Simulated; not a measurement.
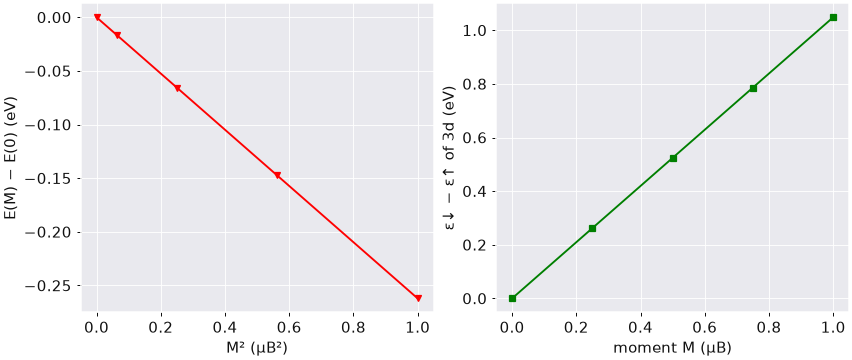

For Cu²⁺ in [Ar] 3d9, the spin moment of the 3d shell is fixed at a series of values. Method: scalar-relativistic Kohn-Sham, PBE, spin-polarised, spherical densities, finite nucleus; computed with the in-house radial solver. The plot shows the energy and the exchange splitting.

Describe both curves.

The energy falls with the moment, to −0.262 eV at M = 1 μB, the largest moment run; with one electron or hole in the shell the exact energy would hardly depend on M, so most of the fall is the functional's fractional-spin error. A fit E = −I M²/4 gives an exchange integral I of about 1.0 eV, and the exchange splitting grows nearly in proportion to M, to 1.05 eV (1.0 eV per μB).

Cost: 5 timed runs behind this took 0.12 to 0.14 s of wall time each (median 0.13 s), on one thread (processor not recorded).
